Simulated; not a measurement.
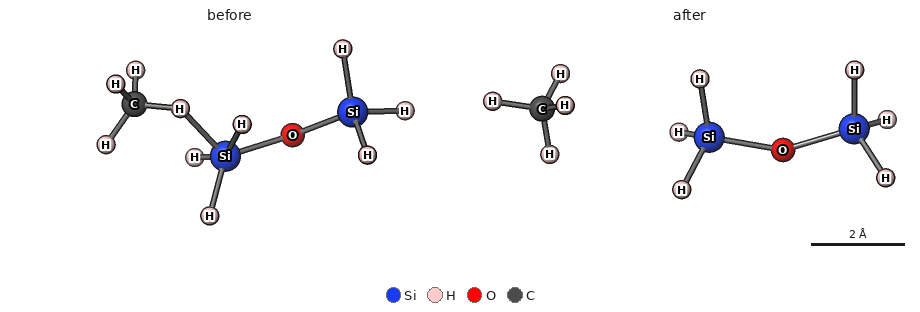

The structure of CH10OSi2 (started from a transition state, displaced along its imaginary mode) before (left) and after (right) a relaxation, at one scale.

The picture is a ball-and-stick view, seen at a tilt.

Computed with RKS PBE0-D4/def2-TZVP.

The input:
```yaml
crystal:
  periodic: [false, false, false]
  atoms:
    - {symbol: Si, position_ang: [-0.172229, 0.740908, 0.283420]}
    - {symbol: H, position_ang: [1.031886, -0.287456, 0.124808]}
    - {symbol: O, position_ang: [-1.020532, -0.400893, 1.084904]}
    - {symbol: Si, position_ang: [-0.403363, -1.781979, 1.753840]}
    - {symbol: H, position_ang: [-1.427048, 1.468148, -0.214787]}
    - {symbol: H, position_ang: [0.694997, 1.783343, 0.872220]}
    - {symbol: H, position_ang: [0.690767, 0.405709, -1.116032]}
    - {symbol: C, position_ang: [0.372995, 1.059598, -1.937430]}
    - {symbol: H, position_ang: [0.773193, -1.521320, 2.612544]}
    - {symbol: H, position_ang: [-1.511848, -2.325296, 2.586586]}
    - {symbol: H, position_ang: [-0.050889, -2.773529, 0.708074]}
    - {symbol: H, position_ang: [0.286119, 2.165662, -1.836209]}
    - {symbol: H, position_ang: [-0.522871, 0.663256, -2.403817]}
    - {symbol: H, position_ang: [1.258822, 0.804048, -2.518222]}
basis:
  gaussian: {orbitals: def2-TZVP}
hamiltonian: {xc: pbe0, dispersion: d4}
relax: {f_tol: 0.005, max_steps: 200}
```

Command:
```bash
dft run in.yaml --threads 8 --pin off --events-out ev --progress --plain --max-ram 19148MiB
```

What changed between the two?

Answer. Over 44 accepted moves (46 points after the start) the energy falls by 231.9 kJ/mol. Largest force component: 1.8 eV/Å at the start, 0.0029 eV/Å at the end. The line search rejected the trial steps at points 13, 14 of the run, counted from 0. The atom that moves furthest after the best rigid fit is H14 (1.95 Å). By element the largest moves are H 1.95 Å, C 1.14 Å, Si 0.97 Å, O 0.87 Å. Some distances before and after: Si1–H7 1.678 → 3.497 Å, Si1–C8 2.309 → 3.695 Å, Si1–H2 1.591 → 1.487 Å, Si1–H5 1.534 → 1.484 Å. Bonds break, among them: Si1–H7 (1.68 → 3.50 Å). Among the angles between lasting bonds that change: H2–Si1–H5 153.3° → 109.6°, Si1–O3–Si4 126.1° → 147.9°, H2–Si1–O3 89.4° → 110.0°. Among other motions, groups turn about O3–Si4 by about 65°.

Time and hardware: the PBE0-D4/def2-TZVP run behind this (14 atoms in its input) took 72 s of wall time on 8 threads of Arm Neoverse V1. The host was shared with other jobs. The program was a development build.
